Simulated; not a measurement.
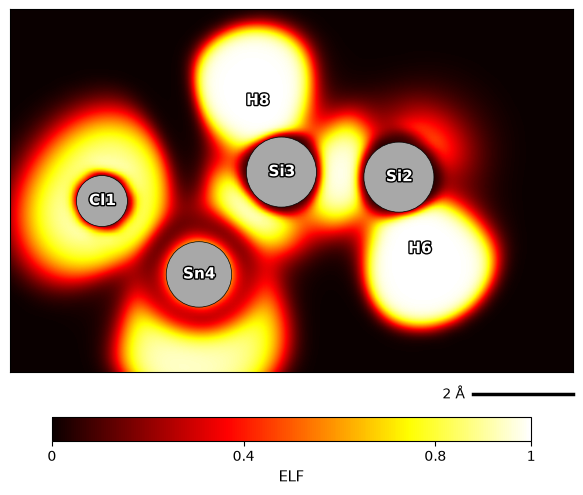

ClH4Si2Sn (SMILES [SiH3]/[SiH]=[Sn]/[Cl]) (doublet). Electron localisation function on the plane of atoms Si3, Si2 and H6. Grey discs cover the atomic cores.

Geometry: B3LYP-D3(BJ)/def2-SVP; core potentials replace the inner electrons of Sn.

Method: isolated molecule in a Gaussian basis; Kohn-Sham density functional theory, functional PBE0.

```json
{"atom": "Cl", "x (Å)": "1.4524", "y (Å)": "-4.5798", "z (Å)": "-2.1951"}
{"atom": "Si", "x (Å)": "-2.1922", "y (Å)": "-0.1740", "z (Å)": "-0.5529"}
{"atom": "Si", "x (Å)": "-0.6769", "y (Å)": "-1.9291", "z (Å)": "-0.9226"}
{"atom": "Sn", "x (Å)": "-0.1603", "y (Å)": "-3.0816", "z (Å)": "-3.2226"}
{"atom": "H", "x (Å)": "-3.2673", "y (Å)": "-0.5778", "z (Å)": "0.4035"}
{"atom": "H", "x (Å)": "-2.8259", "y (Å)": "0.1920", "z (Å)": "-1.8549"}
{"atom": "H", "x (Å)": "-1.5009", "y (Å)": "1.0318", "z (Å)": "-0.0035"}
{"atom": "H", "x (Å)": "-0.0062", "y (Å)": "-2.3364", "z (Å)": "0.3539"}
```

Question: What do the fields say about this system?

Answer: The section cuts through Cl, Si, Sn and H sites.
Si–Si (2.35 Å): the ELF peaks at about 1 between the atoms: a shared electron pair.
Sn–Cl (2.43 Å): the ELF peaks at about 0.80 in the valence shell of Cl, 0.9 Å from its nucleus, and drops to about 0.15 between the two atoms.
Si–Sn (2.62 Å): the ELF peaks at about 0.90 between the atoms, as expected for a shared electron pair.
Si–H (1.49 Å): the ELF climbs to about 1 towards the hydrogen, as it does in any bond to H.
The ELF also peaks beside Cl1, away from the bonds: non-bonding electrons, paired or unpaired.

The run behind this (8 atoms in its input) needed 24 s on 2 threads of Arm Neoverse V2. Launch command: `dft run input.yaml --threads 2 --pin off --max-ram 4350MiB --events-out events.jsonl --progress --plain --runs-dir runs`. The host was shared, so the time is rough. The program was a development build.
